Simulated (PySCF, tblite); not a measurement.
# C₄H₄S: bond homolysis, part 3 of 4

tblite 0.8.0 and PySCF 2.14.0. Atoms count from 0. The steps go on from the part before.

### Step 16. Single point (C4H3S radical, [c]1cccs1): wB97X-D3(BJ)/def2-TZVP

Geometry: PBE0-D3(BJ)/def2-SVP.

The job: settings as JSON, then the geometry in Å.

```
{"job": {"kind": "sp", "xc": "wB97X", "basis": "def2-TZVP", "d3": "d3bj", "grid": 2}, "charge": 0, "multiplicity": 2}
C      0.530982    -0.834386     0.080695
C     -0.865944    -0.509919     0.113397
C     -1.022026     0.825301    -0.075700
S      0.413232     1.711255    -0.291862
C      1.335348     0.254567    -0.127590
H      0.917978    -1.847040     0.208543
H     -1.670961    -1.229390     0.266202
H      2.422485     0.289061    -0.195672
```

The log of the run:

```text
coarse grid: 7832 points
cycle   1  E = -552.4396718777  dE =  1.076e+00  |g| = 1.845e-01  |ddm| = 1.742e+00
cycle   2  E = -552.4623075890  dE = -2.264e-02  |g| = 1.057e-01  |ddm| = 2.887e-01
cycle   3  E = -552.4675155222  dE = -5.208e-03  |g| = 4.643e-02  |ddm| = 1.140e-01
cycle   4  E = -552.4691176362  dE = -1.602e-03  |g| = 1.368e-02  |ddm| = 7.903e-02
cycle   5  E = -552.4693519864  dE = -2.344e-04  |g| = 6.749e-03  |ddm| = 2.808e-02
cycle   6  E = -552.4694204000  dE = -6.841e-05  |g| = 3.471e-03  |ddm| = 1.130e-02
cycle   7  E = -552.4694594300  dE = -3.903e-05  |g| = 1.811e-03  |ddm| = 8.499e-03
cycle   8  E = -552.4694779601  dE = -1.853e-05  |g| = 1.186e-03  |ddm| = 6.931e-03
cycle   9  E = -552.4694844567  dE = -6.497e-06  |g| = 7.746e-04  |ddm| = 4.113e-03
final grid: 72696 points
cycle  10  E = -552.4614582073  dE = -3.013e-05  |g| = 2.058e-03  |ddm| = 1.838e-02
cycle  11  E = -552.4614598656  dE = -1.658e-06  |g| = 1.840e-03  |ddm| = 2.920e-03
cycle  12  E = -552.4614617067  dE = -1.841e-06  |g| = 4.565e-04  |ddm| = 1.319e-03
cycle  13  E = -552.4614623800  dE = -6.733e-07  |g| = 3.569e-04  |ddm| = 9.029e-04
cycle  14  E = -552.4614628171  dE = -4.371e-07  |g| = 2.475e-04  |ddm| = 7.512e-04
cycle  15  E = -552.4614633096  dE = -4.925e-07  |g| = 7.734e-05  |ddm| = 1.611e-03
cycle  16  E = -552.4614633389  dE = -2.929e-08  |g| = 3.394e-05  |ddm| = 3.850e-04
cycle  17  E = -552.4614633418  dE = -2.834e-09  |g| = 1.339e-05  |ddm| = 1.180e-04
converged SCF energy = -552.4614633418
```

It took 27 s on 1 thread of Arm Neoverse N1, shared host.

### Step 17. Bond homolysis: wB97X-D3(BJ)/def2-TZVP

This step combines the energies above: geometries from PBE0-D3(BJ)/def2-SVP, zero-point and thermal terms from PBE0-D3(BJ)/def2-SVP.

The job: settings as JSON, then the geometry in Å.

```
{"job": {"kind": "bd", "cap": 8, "geom": {"xc": "PBE0", "basis": "def2-SVP", "d3": "d3bj", "grid": 1}, "hess": 1, "level": {"xc": "wB97X", "basis": "def2-TZVP", "d3": "d3bj"}}, "charge": 0, "multiplicity": 1}
C      0.532317    -0.842107     0.083869
C     -0.850618    -0.503331     0.119830
C     -1.065115     0.837918    -0.061238
S      0.409623     1.689825    -0.276645
C      1.332847     0.250571    -0.123364
H      0.919405    -1.854627     0.206119
H     -1.655072    -1.223880     0.273577
H     -2.014466     1.371709    -0.079670
H      2.419151     0.285538    -0.195838
```

Output (the driver's rows laid out field by field):

```text
homolysis bond by bond, wB97X-D3(BJ)/def2-TZVP // PBE0-D3(BJ)/def2-SVP

row 1
  atoms                   0 5
  elements                C H
  length                  1.0909
  fragments               formula C4H3S, charge 0, multiplicity 2, smiles [c]1ccsc1, kept yes, pieces 1, point_group Cs, largest_spin C 0.975; formula H, charge 0, multiplicity 2, smiles [H], kept yes, pieces 1
  electronic              510.55
  zero_kelvin             477.13
  enthalpy                483.33
  free_energy             445.86

row 2
  atoms                   2 7
  elements                C H
  length                  1.0893
  fragments               formula C4H3S, charge 0, multiplicity 2, smiles [c]1cccs1, kept yes, pieces 1, point_group Cs, largest_spin C 1.008; formula H, charge 0, multiplicity 2, smiles [H], kept yes, pieces 1
  electronic              520.38
  zero_kelvin             487.22
  enthalpy                493.45
  free_energy             455.88
```

Wall time 13 min (1 thread of Arm Neoverse N1, shared host).

Some single points behind these values are not shown above.

Dissociation energies (kJ/mol, gas phase, 298 K for the thermal columns):

| bond | fragments | electronic | enthalpy | free energy |
| --- | --- | --- | --- | --- |
| C0–H5 | [c]1ccsc1 + [H] | 510.6 | 483.3 | 445.9 |
| C2–H7 | [c]1cccs1 + [H] | 520.4 | 493.4 | 455.9 |

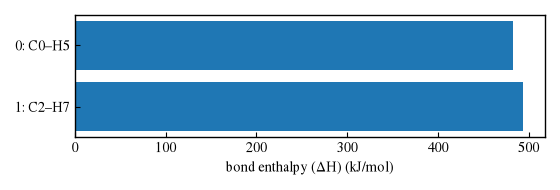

Dissociation energies, as enthalpies.

### Step 18. Single point (C₄H₄S): wB97X-D3(BJ)/6-31G*

Geometry: PBE0-D3(BJ)/def2-SVP.

The job, as its differences from that of step 17:

```diff
@@ -1,2 +1,2 @@
-{"job": {"kind": "bd", "cap": 8, "geom": {"xc": "PBE0", "basis": "def2-SVP", "d3": "d3bj", "grid": 1}, "hess": 1, "level": {"xc": "wB97X", "basis": "def2-TZVP", "d3": "d3bj"}}, "charge": 0, "multiplicity": 1}
+{"job": {"kind": "sp", "xc": "wB97X", "basis": "6-31G*", "d3": "d3bj", "grid": 2}, "charge": 0, "multiplicity": 1}
 C      0.532317    -0.842107     0.083869
```

The log of the run:

```text
coarse grid: 8448 points
cycle   1  E = -553.1085290169  dE =  1.086e+00  |g| = 2.269e-01  |ddm| = 3.078e+00
cycle   2  E = -553.1248899881  dE = -1.636e-02  |g| = 1.233e-01  |ddm| = 4.471e-01
cycle   3  E = -553.1280849028  dE = -3.195e-03  |g| = 5.207e-02  |ddm| = 1.495e-01
cycle   4  E = -553.1288712096  dE = -7.863e-04  |g| = 8.788e-03  |ddm| = 7.173e-02
cycle   5  E = -553.1289016094  dE = -3.040e-05  |g| = 2.380e-03  |ddm| = 2.083e-02
cycle   6  E = -553.1289042924  dE = -2.683e-06  |g| = 9.743e-04  |ddm| = 5.364e-03
final grid: 78072 points
cycle   7  E = -553.0704279499  dE = -1.656e-05  |g| = 2.713e-03  |ddm| = 1.268e-02
cycle   8  E = -553.0704288715  dE = -9.216e-07  |g| = 2.300e-03  |ddm| = 5.276e-03
cycle   9  E = -553.0704302983  dE = -1.427e-06  |g| = 1.841e-04  |ddm| = 2.713e-03
cycle  10  E = -553.0704303097  dE = -1.133e-08  |g| = 1.361e-04  |ddm| = 3.818e-04
cycle  11  E = -553.0704303150  dE = -5.336e-09  |g| = 2.327e-05  |ddm| = 1.556e-04
converged SCF energy = -553.0704303150
```

Run time: 3.6 s. Hardware: 1 thread of Arm Neoverse N1, shared host.

### Step 19. Single point (C4H3S radical, [c]1ccsc1): wB97X-D3(BJ)/6-31G*

Geometry: PBE0-D3(BJ)/def2-SVP.

The job: settings as JSON, then the geometry in Å.

```
{"job": {"kind": "sp", "xc": "wB97X", "basis": "6-31G*", "d3": "d3bj", "grid": 2}, "charge": 0, "multiplicity": 2}
C      0.520682    -0.790034     0.099136
C     -0.863136    -0.512407     0.124329
C     -1.065532     0.829813    -0.088007
S      0.408439     1.687354    -0.309553
C      1.359760     0.249137    -0.114718
H     -1.660165    -1.238230     0.285720
H     -2.013772     1.366049    -0.126850
H      2.446001     0.286250    -0.178286
```

The log of the run:

```text
coarse grid: 7832 points
cycle   1  E = -552.4024785870  dE =  1.101e+00  |g| = 1.609e-01  |ddm| = 2.171e+00
cycle   2  E = -552.4248470928  dE = -2.237e-02  |g| = 7.933e-02  |ddm| = 3.491e-01
cycle   3  E = -552.4282257677  dE = -3.379e-03  |g| = 4.284e-02  |ddm| = 1.254e-01
cycle   4  E = -552.4296289578  dE = -1.403e-03  |g| = 1.076e-02  |ddm| = 6.207e-02
cycle   5  E = -552.4298159452  dE = -1.870e-04  |g| = 5.525e-03  |ddm| = 3.025e-02
cycle   6  E = -552.4298703493  dE = -5.440e-05  |g| = 2.799e-03  |ddm| = 1.277e-02
cycle   7  E = -552.4298958011  dE = -2.545e-05  |g| = 1.500e-03  |ddm| = 9.298e-03
cycle   8  E = -552.4299081136  dE = -1.231e-05  |g| = 9.837e-04  |ddm| = 6.904e-03
cycle   9  E = -552.4299130924  dE = -4.979e-06  |g| = 6.128e-04  |ddm| = 4.591e-03
final grid: 72696 points
cycle  10  E = -552.3718617374  dE = -1.639e-05  |g| = 2.175e-03  |ddm| = 8.971e-03
cycle  11  E = -552.3718636226  dE = -1.885e-06  |g| = 1.834e-03  |ddm| = 4.271e-03
cycle  12  E = -552.3718656373  dE = -2.015e-06  |g| = 3.655e-04  |ddm| = 2.146e-03
cycle  13  E = -552.3718661387  dE = -5.014e-07  |g| = 2.882e-04  |ddm| = 1.053e-03
cycle  14  E = -552.3718664498  dE = -3.111e-07  |g| = 2.018e-04  |ddm| = 8.623e-04
cycle  15  E = -552.3718667783  dE = -3.285e-07  |g| = 6.853e-05  |ddm| = 1.631e-03
cycle  16  E = -552.3718668107  dE = -3.239e-08  |g| = 2.015e-05  |ddm| = 5.835e-04
cycle  17  E = -552.3718668120  dE = -1.357e-09  |g| = 8.401e-06  |ddm| = 1.046e-04
converged SCF energy = -552.3718668120
```

Wall time 7.8 s (1 thread of Arm Neoverse N1, shared host).

### Step 20. Single point (H radical): wB97X-D3(BJ)/6-31G*

Geometry: atom.

The job: settings as JSON, then the geometry in Å.

```
{"job": {"kind": "sp", "xc": "wB97X", "basis": "6-31G*", "d3": "d3bj", "grid": 2}, "charge": 0, "multiplicity": 2}
H      0.000000     0.000000     0.000000
```

The log of the run:

```text
coarse grid: 624 points
cycle   1  E = -0.5012714852  dE = -1.250e-01  |g| = 4.237e-02  |ddm| = 4.849e-01
cycle   2  E = -0.5030198756  dE = -1.748e-03  |g| = 9.175e-03  |ddm| = 6.650e-02
cycle   3  E = -0.5031052576  dE = -8.538e-05  |g| = 6.099e-05  |ddm| = 1.814e-02
cycle   4  E = -0.5031052609  dE = -3.266e-09  |g| = 2.225e-05  |ddm| = 7.581e-05
final grid: 5376 points
cycle   5  E = -0.5030329754  dE = -2.148e-09  |g| = 9.873e-06  |ddm| = 7.282e-05
converged SCF energy = -0.5030329754
```

It took 0.07 s on 1 thread of Arm Neoverse N1, shared host.

### Step 21. Single point (C4H3S radical, [c]1cccs1): wB97X-D3(BJ)/6-31G*

Geometry: PBE0-D3(BJ)/def2-SVP.

The job: settings as JSON, then the geometry in Å.

```
{"job": {"kind": "sp", "xc": "wB97X", "basis": "6-31G*", "d3": "d3bj", "grid": 2}, "charge": 0, "multiplicity": 2}
C      0.530982    -0.834386     0.080695
C     -0.865944    -0.509919     0.113397
C     -1.022026     0.825301    -0.075700
S      0.413232     1.711255    -0.291862
C      1.335348     0.254567    -0.127590
H      0.917978    -1.847040     0.208543
H     -1.670961    -1.229390     0.266202
H      2.422485     0.289061    -0.195672
```

The log of the run:

```text
coarse grid: 7832 points
cycle   1  E = -552.3963818864  dE =  1.098e+00  |g| = 1.751e-01  |ddm| = 2.158e+00
cycle   2  E = -552.4191171674  dE = -2.274e-02  |g| = 9.896e-02  |ddm| = 3.637e-01
cycle   3  E = -552.4240743761  dE = -4.957e-03  |g| = 4.395e-02  |ddm| = 1.146e-01
cycle   4  E = -552.4255909844  dE = -1.517e-03  |g| = 1.221e-02  |ddm| = 7.611e-02
cycle   5  E = -552.4258055812  dE = -2.146e-04  |g| = 6.064e-03  |ddm| = 2.521e-02
cycle   6  E = -552.4258770593  dE = -7.148e-05  |g| = 3.256e-03  |ddm| = 1.273e-02
cycle   7  E = -552.4259188689  dE = -4.181e-05  |g| = 1.832e-03  |ddm| = 1.122e-02
cycle   8  E = -552.4259407422  dE = -2.187e-05  |g| = 1.051e-03  |ddm| = 1.004e-02
cycle   9  E = -552.4259479107  dE = -7.169e-06  |g| = 6.190e-04  |ddm| = 6.509e-03
final grid: 72696 points
cycle  10  E = -552.3679476440  dE = -1.680e-05  |g| = 2.304e-03  |ddm| = 9.170e-03
cycle  11  E = -552.3679493146  dE = -1.671e-06  |g| = 2.066e-03  |ddm| = 4.648e-03
cycle  12  E = -552.3679517784  dE = -2.464e-06  |g| = 3.643e-04  |ddm| = 2.362e-03
cycle  13  E = -552.3679521300  dE = -3.517e-07  |g| = 2.950e-04  |ddm| = 8.023e-04
cycle  14  E = -552.3679524272  dE = -2.971e-07  |g| = 1.848e-04  |ddm| = 8.350e-04
cycle  15  E = -552.3679527138  dE = -2.866e-07  |g| = 7.016e-05  |ddm| = 1.464e-03
cycle  16  E = -552.3679527485  dE = -3.471e-08  |g| = 2.448e-05  |ddm| = 5.842e-04
cycle  17  E = -552.3679527506  dE = -2.111e-09  |g| = 9.533e-06  |ddm| = 1.283e-04
converged SCF energy = -552.3679527506
```

It took 7.7 s on 1 thread of Arm Neoverse N1, shared host.

### Step 22. Bond homolysis: wB97X-D3(BJ)/6-31G*

This step combines the energies above: geometries from PBE0-D3(BJ)/def2-SVP, zero-point and thermal terms from PBE0-D3(BJ)/def2-SVP.

The job: settings as JSON, then the geometry in Å.

```
{"job": {"kind": "bd", "cap": 8, "geom": {"xc": "PBE0", "basis": "def2-SVP", "d3": "d3bj", "grid": 1}, "hess": 1, "level": {"xc": "wB97X", "basis": "6-31G*", "d3": "d3bj"}}, "charge": 0, "multiplicity": 1}
C      0.532317    -0.842107     0.083869
C     -0.850618    -0.503331     0.119830
C     -1.065115     0.837918    -0.061238
S      0.409623     1.689825    -0.276645
C      1.332847     0.250571    -0.123364
H      0.919405    -1.854627     0.206119
H     -1.655072    -1.223880     0.273577
H     -2.014466     1.371709    -0.079670
H      2.419151     0.285538    -0.195838
```

Output (the driver's rows laid out field by field):

```text
homolysis bond by bond, wB97X-D3(BJ)/6-31G* // PBE0-D3(BJ)/def2-SVP

row 1
  atoms                   0 5
  elements                C H
  length                  1.0909
  fragments               formula C4H3S, charge 0, multiplicity 2, smiles [c]1ccsc1, kept yes, pieces 1, point_group Cs, largest_spin C 0.981; formula H, charge 0, multiplicity 2, smiles [H], kept yes, pieces 1
  electronic              513.37
  zero_kelvin             479.95
  enthalpy                486.14
  free_energy             448.68

row 2
  atoms                   2 7
  elements                C H
  length                  1.0893
  fragments               formula C4H3S, charge 0, multiplicity 2, smiles [c]1cccs1, kept yes, pieces 1, point_group Cs, largest_spin C 1.017; formula H, charge 0, multiplicity 2, smiles [H], kept yes, pieces 1
  electronic              523.64
  zero_kelvin             490.49
  enthalpy                496.72
  free_energy             459.14
```

Run time: 19 s. Hardware: 1 thread of Arm Neoverse N1, shared host.

Dissociation energies (kJ/mol, gas phase, 298 K for the thermal columns):

| bond | fragments | electronic | enthalpy | free energy |
| --- | --- | --- | --- | --- |
| C0–H5 | [c]1ccsc1 + [H] | 513.4 | 486.1 | 448.7 |
| C2–H7 | [c]1cccs1 + [H] | 523.6 | 496.7 | 459.1 |

### Step 23. Single point (C4H4S): wB97X-D3(BJ)/def2-TZVPP

Geometry: PBE0-D3(BJ)/def2-SVP.

The job, as its differences from that of step 22:

```diff
@@ -1,2 +1,2 @@
-{"job": {"kind": "bd", "cap": 8, "geom": {"xc": "PBE0", "basis": "def2-SVP", "d3": "d3bj", "grid": 1}, "hess": 1, "level": {"xc": "wB97X", "basis": "6-31G*", "d3": "d3bj"}}, "charge": 0, "multiplicity": 1}
+{"job": {"kind": "sp", "xc": "wB97X", "basis": "def2-TZVPP", "d3": "d3bj", "grid": 4}, "charge": 0, "multiplicity": 1}
 C      0.532317    -0.842107     0.083869
```

The log of the run:

```text
coarse grid: 8448 points
cycle   1  E = -553.1542576112  dE =  1.063e+00  |g| = 2.385e-01  |ddm| = 2.444e+00
cycle   2  E = -553.1706274636  dE = -1.637e-02  |g| = 1.267e-01  |ddm| = 3.102e-01
cycle   3  E = -553.1737091145  dE = -3.082e-03  |g| = 5.593e-02  |ddm| = 1.413e-01
cycle   4  E = -553.1745708164  dE = -8.617e-04  |g| = 1.205e-02  |ddm| = 7.514e-02
cycle   5  E = -553.1746196455  dE = -4.883e-05  |g| = 3.347e-03  |ddm| = 2.716e-02
cycle   6  E = -553.1746232986  dE = -3.653e-06  |g| = 1.214e-03  |ddm| = 7.582e-03
final grid: 205960 points
cycle   7  E = -553.1661961046  dE = -3.758e-05  |g| = 2.300e-03  |ddm| = 4.573e-02
cycle   8  E = -553.1661967391  dE = -6.345e-07  |g| = 1.741e-03  |ddm| = 4.756e-03
cycle   9  E = -553.1661974091  dE = -6.700e-07  |g| = 2.875e-04  |ddm| = 1.420e-03
cycle  10  E = -553.1661974360  dE = -2.686e-08  |g| = 1.070e-04  |ddm| = 5.419e-04
cycle  11  E = -553.1661974392  dE = -3.224e-09  |g| = 3.548e-05  |ddm| = 1.281e-04
converged SCF energy = -553.1661974392
```

Run time: 28 s. Hardware: 1 thread of Arm Neoverse N1, shared host.

### Step 24. Single point (C4H3S radical, [c]1ccsc1): wB97X-D3(BJ)/def2-TZVPP

Geometry: PBE0-D3(BJ)/def2-SVP.

The job: settings as JSON, then the geometry in Å.

```
{"job": {"kind": "sp", "xc": "wB97X", "basis": "def2-TZVPP", "d3": "d3bj", "grid": 4}, "charge": 0, "multiplicity": 2}
C      0.520682    -0.790034     0.099136
C     -0.863136    -0.512407     0.124329
C     -1.065532     0.829813    -0.088007
S      0.408439     1.687354    -0.309553
C      1.359760     0.249137    -0.114718
H     -1.660165    -1.238230     0.285720
H     -2.013772     1.366049    -0.126850
H      2.446001     0.286250    -0.178286
```

The log of the run:

```text
coarse grid: 7832 points
cycle   1  E = -552.4469818253  dE =  1.077e+00  |g| = 1.711e-01  |ddm| = 1.717e+00
cycle   2  E = -552.4694364753  dE = -2.245e-02  |g| = 8.047e-02  |ddm| = 2.792e-01
cycle   3  E = -552.4726647047  dE = -3.228e-03  |g| = 4.307e-02  |ddm| = 1.180e-01
cycle   4  E = -552.4739921689  dE = -1.327e-03  |g| = 1.280e-02  |ddm| = 6.275e-02
cycle   5  E = -552.4742033714  dE = -2.112e-04  |g| = 5.850e-03  |ddm| = 3.235e-02
cycle   6  E = -552.4742585905  dE = -5.522e-05  |g| = 3.228e-03  |ddm| = 1.128e-02
cycle   7  E = -552.4742840666  dE = -2.548e-05  |g| = 1.554e-03  |ddm| = 7.363e-03
cycle   8  E = -552.4742957413  dE = -1.167e-05  |g| = 1.010e-03  |ddm| = 5.068e-03
cycle   9  E = -552.4743003638  dE = -4.623e-06  |g| = 6.808e-04  |ddm| = 3.200e-03
final grid: 190248 points
cycle  10  E = -552.4663090505  dE = -3.366e-05  |g| = 1.995e-03  |ddm| = 2.951e-02
cycle  11  E = -552.4663106990  dE = -1.649e-06  |g| = 1.617e-03  |ddm| = 3.349e-03
cycle  12  E = -552.4663120911  dE = -1.392e-06  |g| = 4.108e-04  |ddm| = 1.254e-03
cycle  13  E = -552.4663126596  dE = -5.685e-07  |g| = 3.053e-04  |ddm| = 8.470e-04
cycle  14  E = -552.4663130504  dE = -3.907e-07  |g| = 2.306e-04  |ddm| = 7.650e-04
cycle  15  E = -552.4663134145  dE = -3.641e-07  |g| = 8.902e-05  |ddm| = 1.247e-03
cycle  16  E = -552.4663134560  dE = -4.150e-08  |g| = 3.146e-05  |ddm| = 4.541e-04
cycle  17  E = -552.4663134593  dE = -3.376e-09  |g| = 1.250e-05  |ddm| = 1.288e-04
converged SCF energy = -552.4663134593
```

Run time: 59 s. Hardware: 1 thread of Arm Neoverse N1, shared host.

(Part 3 of 4 ends here.)
